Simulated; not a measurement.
Molecular dynamics, with input and output: AlH₂O₂F (part 1 of 4)

AlH₂O₂F, computed with RKS PBE0-D4/def2-SVP.

It belongs to a series of runs on one base structure; here: dynamics from the start. Figures and captions count atoms from 1; the log counts them from 0 in places.

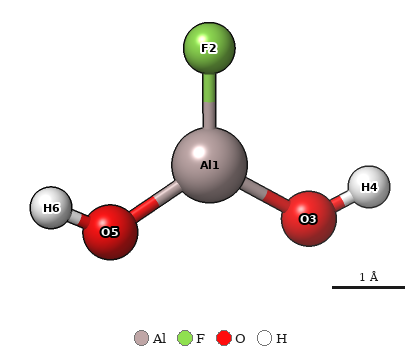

**Figure 1.** The structure as given in the input (ball-and-stick view, seen at a tilt; atoms are numbered from 1 in the order of the input). Sticks mark near contacts.

**Input**
```yaml
crystal:
  periodic: [false, false, false]
  atoms:
    - { symbol: Al, position_ang: [-0.025228, -0.28074, -0.142846] }
    - { symbol: F, position_ang: [0.070315, -0.142949, 1.509629] }
    - { symbol: O, position_ang: [1.372675, -0.378241, -1.080608] }
    - { symbol: H, position_ang: [2.263775, -0.389342, -0.729905] }
    - { symbol: O, position_ang: [-1.524704, -0.327436, -0.913388] }
    - { symbol: H, position_ang: [-2.366633, -0.279893, -0.459281] }
basis:
  gaussian: { orbitals: def2-SVP }
hamiltonian:
  xc: pbe0
  dispersion: d4
md:
  timestep: 0.5
  n_steps: 150
  ensemble: nvt_nose_hoover
  temperature: 2000.0
  initial_velocities: maxwell_boltzmann
  seed: 454420
```

Launched with:
```bash
dft run input.yaml --threads 1 --pin off --max-ram 2048MiB --backend cpu --events-out ev --progress --plain --runs-dir out
```

**Output**
```
Engine: dft, aarch64-unknown-linux-gnu
Functional definition: PBE0
  parameter a = 0.25
  parameter kappa = 0.804
  parameter beta = 0.06672455060314922
  exchange = (1 - a)*pbe_x(kappa = kappa, mu = beta*pi^2/3) + a*exact_x
  correlation = pbe_c(beta = beta)
687 factors; integrals over basis functions are off by at most 3.3e-4 eV
mean field evaluation 1: about -13418.0023 eV, gradient 7.6e1 eV
mean field evaluation 2: about -13403.3558 eV, gradient 1.2e2 eV
mean field evaluation 4: about -13427.6680 eV, gradient 5.3e0 eV
mean field evaluation 8: about -13427.7212 eV, gradient 8.8e-2 eV
mean field -13427.72122309 eV, -493.4596533121 hartree, gradient 6.7e-6 eV, S^2 0.000000; 0 other end points of the search recorded, 0 dependent functions left out
the calculation of the forces begins
reference -13427.72124962 eV, -493.4596542871 hartree; 20, 20 occupied and 50, 50 virtual orbitals, 687 factors
md step     0: t =     0.00 fs  T =  2000.0 K  F+E_penalty+E_count = -13427.79176619 eV  E_kin = 1.034080 eV  conserved = -13426.75768619 eV  (24 SCF iters)
these checks for a lower state are left out or cut short: starts, cluster_reference, orbital_swaps, neighbouring_geometries, increment
687 factors; integrals over basis functions are off by at most 3.3e-4 eV
mean field evaluation 16: about -13427.6740 eV, gradient 2.0e0 eV
mean field -13427.69385630 eV, -493.4586476012 hartree, gradient 9.0e-6 eV, S^2 0.000000; 0 other end points of the search recorded, 0 dependent functions left out
the calculation of the forces begins
reference -13427.69388285 eV, -493.4586485768 hartree; 20, 20 occupied and 50, 50 virtual orbitals, 687 factors
md step     1: t =     0.50 fs  T =  1947.4 K  F+E_penalty+E_count = -13427.76426945 eV  E_kin = 1.006868 eV  conserved = -13426.75740140 eV  (27 SCF iters, 3 dispersion substeps)
[... from here on the SCF iterations and repeated set-up lines of each step are left out, up to the last step ...]
md step     2: t =     1.00 fs  T =  1812.0 K  F+E_penalty+E_count = -13427.69186613 eV  E_kin = 0.936867 eV  conserved = -13426.75500104 eV  (27 SCF iters, 3 dispersion substeps)
md step     3: t =     1.50 fs  T =  1666.1 K  F+E_penalty+E_count = -13427.61332822 eV  E_kin = 0.861440 eV  conserved = -13426.75189580 eV  (27 SCF iters, 3 dispersion substeps)
md step     4: t =     2.00 fs  T =  1594.7 K  F+E_penalty+E_count = -13427.57549529 eV  E_kin = 0.824549 eV  conserved = -13426.75096574 eV  (28 SCF iters, 3 dispersion substeps)
md step     5: t =     2.50 fs  T =  1622.6 K  F+E_penalty+E_count = -13427.59207462 eV  E_kin = 0.838974 eV  conserved = -13426.75314081 eV  (28 SCF iters, 3 dispersion substeps)
md step     6: t =     3.00 fs  T =  1691.7 K  F+E_penalty+E_count = -13427.63074325 eV  E_kin = 0.874702 eV  conserved = -13426.75611044 eV  (27 SCF iters, 3 dispersion substeps)
md step     7: t =     3.50 fs  T =  1717.6 K  F+E_penalty+E_count = -13427.64538746 eV  E_kin = 0.888042 eV  conserved = -13426.75745106 eV  (27 SCF iters, 3 dispersion substeps)
md step     8: t =     4.00 fs  T =  1654.7 K  F+E_penalty+E_count = -13427.61221473 eV  E_kin = 0.855524 eV  conserved = -13426.75683868 eV  (27 SCF iters, 3 dispersion substeps)
md step     9: t =     4.50 fs  T =  1512.7 K  F+E_penalty+E_count = -13427.53717163 eV  E_kin = 0.782138 eV  conserved = -13426.75522962 eV  (27 SCF iters, 3 dispersion substeps)
md step    10: t =     5.00 fs  T =  1334.1 K  F+E_penalty+E_count = -13427.44310829 eV  E_kin = 0.689785 eV  conserved = -13426.75356999 eV  (29 SCF iters, 3 dispersion substeps)
md step    11: t =     5.50 fs  T =  1166.5 K  F+E_penalty+E_count = -13427.35519646 eV  E_kin = 0.603120 eV  conserved = -13426.75237945 eV  (29 SCF iters, 3 dispersion substeps)
md step    12: t =     6.00 fs  T =  1045.5 K  F+E_penalty+E_count = -13427.29208213 eV  E_kin = 0.540589 eV  conserved = -13426.75185684 eV  (29 SCF iters, 3 dispersion substeps)
md step    13: t =     6.50 fs  T =   987.3 K  F+E_penalty+E_count = -13427.26207193 eV  E_kin = 0.510453 eV  conserved = -13426.75205239 eV  (29 SCF iters, 3 dispersion substeps)
md step    14: t =     7.00 fs  T =   985.6 K  F+E_penalty+E_count = -13427.26202984 eV  E_kin = 0.509597 eV  conserved = -13426.75294610 eV  (29 SCF iters, 3 dispersion substeps)
md step    15: t =     7.50 fs  T =  1013.5 K  F+E_penalty+E_count = -13427.27783168 eV  E_kin = 0.524029 eV  conserved = -13426.75440939 eV  (29 SCF iters, 3 dispersion substeps)
md step    16: t =     8.00 fs  T =  1028.2 K  F+E_penalty+E_count = -13427.28694894 eV  E_kin = 0.531606 eV  conserved = -13426.75605821 eV  (28 SCF iters, 3 dispersion substeps)
md step    17: t =     8.50 fs  T =   984.4 K  F+E_penalty+E_count = -13427.26522841 eV  E_kin = 0.508973 eV  conserved = -13426.75709119 eV  (25 SCF iters, 3 dispersion substeps)
md step    18: t =     9.00 fs  T =   859.0 K  F+E_penalty+E_count = -13427.19966415 eV  E_kin = 0.444162 eV  conserved = -13426.75646000 eV  (28 SCF iters, 3 dispersion substeps)
md step    19: t =     9.50 fs  T =   678.1 K  F+E_penalty+E_count = -13427.10337899 eV  E_kin = 0.350582 eV  conserved = -13426.75386841 eV  (28 SCF iters, 3 dispersion substeps)
md step    20: t =    10.00 fs  T =   517.9 K  F+E_penalty+E_count = -13427.01762332 eV  E_kin = 0.267765 eV  conserved = -13426.75102732 eV  (29 SCF iters, 3 dispersion substeps)
md step    21: t =    10.50 fs  T =   455.8 K  F+E_penalty+E_count = -13426.98506513 eV  E_kin = 0.235663 eV  conserved = -13426.75066096 eV  (22 SCF iters, 3 dispersion substeps)
md step    22: t =    11.00 fs  T =   501.6 K  F+E_penalty+E_count = -13427.01113194 eV  E_kin = 0.259345 eV  conserved = -13426.75314332 eV  (29 SCF iters, 3 dispersion substeps)
md step    23: t =    11.50 fs  T =   588.6 K  F+E_penalty+E_count = -13427.05881902 eV  E_kin = 0.304323 eV  conserved = -13426.75597438 eV  (28 SCF iters, 3 dispersion substeps)
md step    24: t =    12.00 fs  T =   635.1 K  F+E_penalty+E_count = -13427.08379156 eV  E_kin = 0.328386 eV  conserved = -13426.75703164 eV  (28 SCF iters, 3 dispersion substeps)
md step    25: t =    12.50 fs  T =   603.5 K  F+E_penalty+E_count = -13427.06651389 eV  E_kin = 0.312040 eV  conserved = -13426.75626101 eV  (28 SCF iters, 3 dispersion substeps)
md step    26: t =    13.00 fs  T =   508.4 K  F+E_penalty+E_count = -13427.01559541 eV  E_kin = 0.262877 eV  conserved = -13426.75465901 eV  (28 SCF iters, 3 dispersion substeps)
md step    27: t =    13.50 fs  T =   392.7 K  F+E_penalty+E_count = -13426.95404706 eV  E_kin = 0.203016 eV  conserved = -13426.75310559 eV  (29 SCF iters, 3 dispersion substeps)
md step    28: t =    14.00 fs  T =   301.1 K  F+E_penalty+E_count = -13426.90555813 eV  E_kin = 0.155689 eV  conserved = -13426.75205435 eV  (29 SCF iters, 3 dispersion substeps)
md step    29: t =    14.50 fs  T =   265.5 K  F+E_penalty+E_count = -13426.88666433 eV  E_kin = 0.137281 eV  conserved = -13426.75166439 eV  (23 SCF iters, 3 dispersion substeps)
md step    30: t =    15.00 fs  T =   297.9 K  F+E_penalty+E_count = -13426.90360545 eV  E_kin = 0.154025 eV  conserved = -13426.75196405 eV  (23 SCF iters, 3 dispersion substeps)
md step    31: t =    15.50 fs  T =   389.2 K  F+E_penalty+E_count = -13426.95161370 eV  E_kin = 0.201211 eV  conserved = -13426.75291861 eV  (29 SCF iters, 3 dispersion substeps)
md step    32: t =    16.00 fs  T =   510.5 K  F+E_penalty+E_count = -13427.01562251 eV  E_kin = 0.263934 eV  conserved = -13426.75438799 eV  (29 SCF iters, 3 dispersion substeps)
md step    33: t =    16.50 fs  T =   618.8 K  F+E_penalty+E_count = -13427.07301347 eV  E_kin = 0.319966 eV  conserved = -13426.75598771 eV  (29 SCF iters, 3 dispersion substeps)
md step    34: t =    17.00 fs  T =   670.4 K  F+E_penalty+E_count = -13427.10034623 eV  E_kin = 0.346627 eV  conserved = -13426.75694561 eV  (28 SCF iters, 3 dispersion substeps)
md step    35: t =    17.50 fs  T =   643.8 K  F+E_penalty+E_count = -13427.08561696 eV  E_kin = 0.332864 eV  conserved = -13426.75628221 eV  (28 SCF iters, 3 dispersion substeps)
md step    36: t =    18.00 fs  T =   565.3 K  F+E_penalty+E_count = -13427.04220520 eV  E_kin = 0.292260 eV  conserved = -13426.75376500 eV  (25 SCF iters, 3 dispersion substeps)
md step    37: t =    18.50 fs  T =   508.8 K  F+E_penalty+E_count = -13427.01005275 eV  E_kin = 0.263071 eV  conserved = -13426.75106956 eV  (29 SCF iters, 3 dispersion substeps)
md step    38: t =    19.00 fs  T =   547.7 K  F+E_penalty+E_count = -13427.02959634 eV  E_kin = 0.283164 eV  conserved = -13426.75079339 eV  (29 SCF iters, 3 dispersion substeps)
md step    39: t =    19.50 fs  T =   689.2 K  F+E_penalty+E_count = -13427.10490862 eV  E_kin = 0.356339 eV  conserved = -13426.75326328 eV  (29 SCF iters, 3 dispersion substeps)
md step    40: t =    20.00 fs  T =   866.9 K  F+E_penalty+E_count = -13427.19916046 eV  E_kin = 0.448229 eV  conserved = -13426.75605715 eV  (28 SCF iters, 3 dispersion substeps)
md step    41: t =    20.50 fs  T =  1000.3 K  F+E_penalty+E_count = -13427.26863341 eV  E_kin = 0.517175 eV  conserved = -13426.75711712 eV  (28 SCF iters, 3 dispersion substeps)
md step    42: t =    21.00 fs  T =  1051.6 K  F+E_penalty+E_count = -13427.29384151 eV  E_kin = 0.543711 eV  conserved = -13426.75638836 eV  (27 SCF iters, 3 dispersion substeps)
md step    43: t =    21.50 fs  T =  1034.4 K  F+E_penalty+E_count = -13427.28280681 eV  E_kin = 0.534841 eV  conserved = -13426.75484597 eV  (27 SCF iters, 3 dispersion substeps)
md step    44: t =    22.00 fs  T =   989.8 K  F+E_penalty+E_count = -13427.25763316 eV  E_kin = 0.511775 eV  conserved = -13426.75335503 eV  (28 SCF iters, 3 dispersion substeps)
md step    45: t =    22.50 fs  T =   960.8 K  F+E_penalty+E_count = -13427.24104518 eV  E_kin = 0.496791 eV  conserved = -13426.75235971 eV  (29 SCF iters, 3 dispersion substeps)
md step    46: t =    23.00 fs  T =   977.6 K  F+E_penalty+E_count = -13427.24872972 eV  E_kin = 0.505443 eV  conserved = -13426.75201065 eV  (29 SCF iters, 3 dispersion substeps)
md step    47: t =    23.50 fs  T =  1051.0 K  F+E_penalty+E_count = -13427.28633634 eV  E_kin = 0.543393 eV  conserved = -13426.75232818 eV  (28 SCF iters, 3 dispersion substeps)
md step    48: t =    24.00 fs  T =  1171.5 K  F+E_penalty+E_count = -13427.34888712 eV  E_kin = 0.605737 eV  conserved = -13426.75327315 eV  (29 SCF iters, 3 dispersion substeps)
md step    49: t =    24.50 fs  T =  1310.9 K  F+E_penalty+E_count = -13427.42152814 eV  E_kin = 0.677776 eV  conserved = -13426.75471439 eV  (29 SCF iters, 3 dispersion substeps)
md step    50: t =    25.00 fs  T =  1426.8 K  F+E_penalty+E_count = -13427.48209480 eV  E_kin = 0.737690 eV  conserved = -13426.75630514 eV  (27 SCF iters, 3 dispersion substeps)
md step    51: t =    25.50 fs  T =  1475.4 K  F+E_penalty+E_count = -13427.50724634 eV  E_kin = 0.762816 eV  conserved = -13426.75733839 eV  (27 SCF iters, 3 dispersion substeps)
md step    52: t =    26.00 fs  T =  1432.9 K  F+E_penalty+E_count = -13427.48381318 eV  E_kin = 0.740876 eV  conserved = -13426.75686515 eV  (28 SCF iters, 3 dispersion substeps)
md step    53: t =    26.50 fs  T =  1320.8 K  F+E_penalty+E_count = -13427.42250717 eV  E_kin = 0.682887 eV  conserved = -13426.75452625 eV  (27 SCF iters, 3 dispersion substeps)
md step    54: t =    27.00 fs  T =  1209.1 K  F+E_penalty+E_count = -13427.36109101 eV  E_kin = 0.625153 eV  conserved = -13426.75175410 eV  (24 SCF iters, 3 dispersion substeps)
md step    55: t =    27.50 fs  T =  1174.2 K  F+E_penalty+E_count = -13427.34154959 eV  E_kin = 0.607083 eV  conserved = -13426.75115360 eV  (29 SCF iters, 3 dispersion substeps)
md step    56: t =    28.00 fs  T =  1232.0 K  F+E_penalty+E_count = -13427.37284326 eV  E_kin = 0.637015 eV  conserved = -13426.75340841 eV  (28 SCF iters, 3 dispersion substeps)
md step    57: t =    28.50 fs  T =  1322.4 K  F+E_penalty+E_count = -13427.42147995 eV  E_kin = 0.683747 eV  conserved = -13426.75627427 eV  (27 SCF iters, 3 dispersion substeps)
md step    58: t =    29.00 fs  T =  1363.6 K  F+E_penalty+E_count = -13427.44296837 eV  E_kin = 0.705035 eV  conserved = -13426.75750023 eV  (27 SCF iters, 3 dispersion substeps)
md step    59: t =    29.50 fs  T =  1313.6 K  F+E_penalty+E_count = -13427.41543988 eV  E_kin = 0.679210 eV  conserved = -13426.75683073 eV  (27 SCF iters, 3 dispersion substeps)
md step    60: t =    30.00 fs  T =  1184.2 K  F+E_penalty+E_count = -13427.34591139 eV  E_kin = 0.612276 eV  conserved = -13426.75521308 eV  (27 SCF iters, 3 dispersion substeps)
md step    61: t =    30.50 fs  T =  1018.1 K  F+E_penalty+E_count = -13427.25751228 eV  E_kin = 0.526395 eV  conserved = -13426.75356912 eV  (27 SCF iters, 3 dispersion substeps)
md step    62: t =    31.00 fs  T =   862.8 K  F+E_penalty+E_count = -13427.17528740 eV  E_kin = 0.446104 eV  conserved = -13426.75239433 eV  (28 SCF iters, 3 dispersion substeps)
md step    63: t =    31.50 fs  T =   753.8 K  F+E_penalty+E_count = -13427.11774178 eV  E_kin = 0.389753 eV  conserved = -13426.75186575 eV  (29 SCF iters, 3 dispersion substeps)
md step    64: t =    32.00 fs  T =   707.6 K  F+E_penalty+E_count = -13427.09338152 eV  E_kin = 0.365858 eV  conserved = -13426.75201479 eV  (29 SCF iters, 3 dispersion substeps)
md step    65: t =    32.50 fs  T =   719.9 K  F+E_penalty+E_count = -13427.09989923 eV  E_kin = 0.372192 eV  conserved = -13426.75281191 eV  (29 SCF iters, 3 dispersion substeps)
md step    66: t =    33.00 fs  T =   766.6 K  F+E_penalty+E_count = -13427.12474254 eV  E_kin = 0.396355 eV  conserved = -13426.75414410 eV  (27 SCF iters, 3 dispersion substeps)
md step    67: t =    33.50 fs  T =   808.7 K  F+E_penalty+E_count = -13427.14738572 eV  E_kin = 0.418152 eV  conserved = -13426.75569424 eV  (27 SCF iters, 3 dispersion substeps)
md step    68: t =    34.00 fs  T =   803.5 K  F+E_penalty+E_count = -13427.14502572 eV  E_kin = 0.415440 eV  conserved = -13426.75678028 eV  (27 SCF iters, 3 dispersion substeps)
md step    69: t =    34.50 fs  T =   725.5 K  F+E_penalty+E_count = -13427.10364114 eV  E_kin = 0.375127 eV  conserved = -13426.75641788 eV  (27 SCF iters, 3 dispersion substeps)
md step    70: t =    35.00 fs  T =   593.3 K  F+E_penalty+E_count = -13427.03234834 eV  E_kin = 0.306762 eV  conserved = -13426.75411379 eV  (28 SCF iters, 3 dispersion substeps)
md step    71: t =    35.50 fs  T =   476.4 K  F+E_penalty+E_count = -13426.96848849 eV  E_kin = 0.246323 eV  conserved = -13426.75120921 eV  (27 SCF iters, 3 dispersion substeps)
md step    72: t =    36.00 fs  T =   454.3 K  F+E_penalty+E_count = -13426.95585877 eV  E_kin = 0.234871 eV  conserved = -13426.75048970 eV  (24 SCF iters, 3 dispersion substeps)
md step    73: t =    36.50 fs  T =   545.5 K  F+E_penalty+E_count = -13427.00490835 eV  E_kin = 0.282036 eV  conserved = -13426.75287841 eV  (28 SCF iters, 3 dispersion substeps)
md step    74: t =    37.00 fs  T =   686.2 K  F+E_penalty+E_count = -13427.08016686 eV  E_kin = 0.354790 eV  conserved = -13426.75601732 eV  (27 SCF iters, 3 dispersion substeps)
md step    75: t =    37.50 fs  T =   787.5 K  F+E_penalty+E_count = -13427.13316416 eV  E_kin = 0.407185 eV  conserved = -13426.75739109 eV  (27 SCF iters, 3 dispersion substeps)
md step    76: t =    38.00 fs  T =   803.2 K  F+E_penalty+E_count = -13427.13970837 eV  E_kin = 0.415277 eV  conserved = -13426.75669005 eV  (27 SCF iters, 3 dispersion substeps)
md step    77: t =    38.50 fs  T =   745.1 K  F+E_penalty+E_count = -13427.10712813 eV  E_kin = 0.385253 eV  conserved = -13426.75497197 eV  (27 SCF iters, 3 dispersion substeps)
md step    78: t =    39.00 fs  T =   658.8 K  F+E_penalty+E_count = -13427.06000669 eV  E_kin = 0.340612 eV  conserved = -13426.75326327 eV  (28 SCF iters, 3 dispersion substeps)
md step    79: t =    39.50 fs  T =   593.4 K  F+E_penalty+E_count = -13427.02435651 eV  E_kin = 0.306819 eV  conserved = -13426.75210697 eV  (29 SCF iters, 3 dispersion substeps)
md step    80: t =    40.00 fs  T =   583.9 K  F+E_penalty+E_count = -13427.01834002 eV  E_kin = 0.301891 eV  conserved = -13426.75168932 eV  (28 SCF iters, 3 dispersion substeps)
md step    81: t =    40.50 fs  T =   643.1 K  F+E_penalty+E_count = -13427.04861528 eV  E_kin = 0.332534 eV  conserved = -13426.75203362 eV  (29 SCF iters, 3 dispersion substeps)
md step    82: t =    41.00 fs  T =   760.8 K  F+E_penalty+E_count = -13427.10966714 eV  E_kin = 0.393362 eV  conserved = -13426.75308578 eV  (28 SCF iters, 3 dispersion substeps)
md step    83: t =    41.50 fs  T =   905.1 K  F+E_penalty+E_count = -13427.18484723 eV  E_kin = 0.467952 eV  conserved = -13426.75467289 eV  (27 SCF iters, 3 dispersion substeps)
md step    84: t =    42.00 fs  T =  1029.5 K  F+E_penalty+E_count = -13427.24971053 eV  E_kin = 0.532310 eV  conserved = -13426.75635268 eV  (27 SCF iters, 3 dispersion substeps)
md step    85: t =    42.50 fs  T =  1088.4 K  F+E_penalty+E_count = -13427.27975602 eV  E_kin = 0.562759 eV  conserved = -13426.75725044 eV  (27 SCF iters, 3 dispersion substeps)
md step    86: t =    43.00 fs  T =  1063.0 K  F+E_penalty+E_count = -13427.26430119 eV  E_kin = 0.549615 eV  conserved = -13426.75627606 eV  (27 SCF iters, 3 dispersion substeps)
md step    87: t =    43.50 fs  T =   989.1 K  F+E_penalty+E_count = -13427.22181626 eV  E_kin = 0.511394 eV  conserved = -13426.75330186 eV  (27 SCF iters, 3 dispersion substeps)
md step    88: t =    44.00 fs  T =   952.6 K  F+E_penalty+E_count = -13427.19895512 eV  E_kin = 0.492544 eV  conserved = -13426.75052660 eV  (27 SCF iters, 3 dispersion substeps)
```

The PBE0-D4/def2-SVP dynamics run behind this (6 atoms in its input) took 5.1 min of wall time on one thread of Arm Neoverse V1, with a peak memory of 0.11 GiB. The host was shared, so the time is rough. The program was a development build.
